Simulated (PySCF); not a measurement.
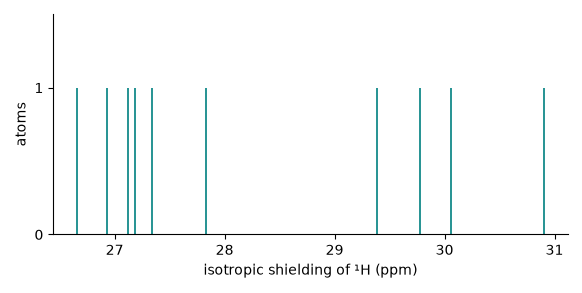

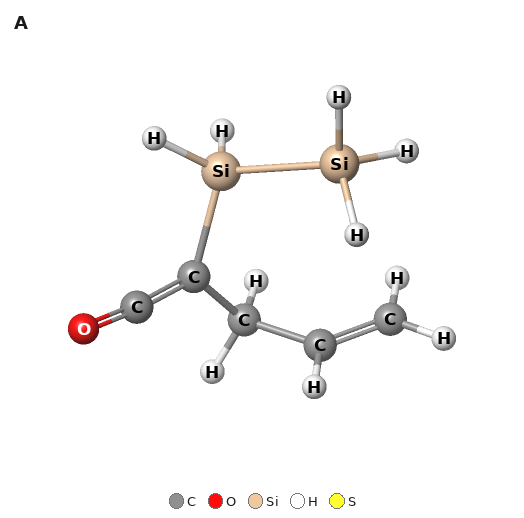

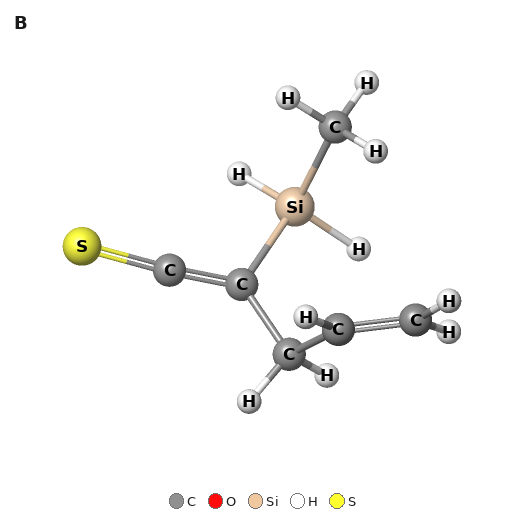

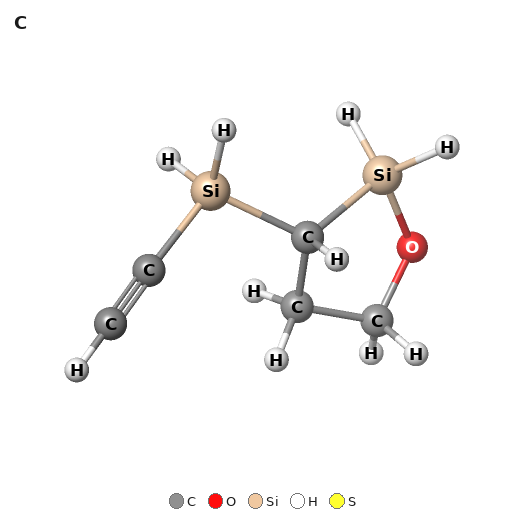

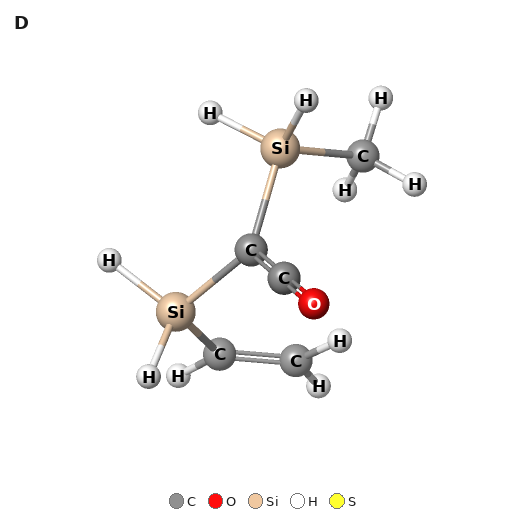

The sticks are computed shieldings of one of the molecules, for one fixed geometry (GFN2-xTB) with near-equal lines merged to their mean. Low shielding means a high chemical shift. Method: GIAO PBE0/pcSseg-1 NMR shielding, non-relativistic, gas phase (PySCF 2.14.0).

Match the spectrum to a structure.

Answer. C, `C#C[SiH2][C@H]1CCO[SiH2]1`. Its 10 H atoms give lines at 26.65, 26.93, 27.12, 27.18, 27.34, 27.83, 29.39, 29.77, 30.06, 30.91 ppm.

The geometry is semi-empirical. Around Si such bond lengths and angles can be off by a tenth of an ångström or more and by several degrees, and values that hang on the shape move with them.

Run times: 4 timed runs behind this (PBE0/pcSseg-1 NMR shielding; inputs of 18 atoms) needed 64 to 81 s of wall time each, on one thread of Arm Neoverse N1. The hosts were shared, so the times are rough.
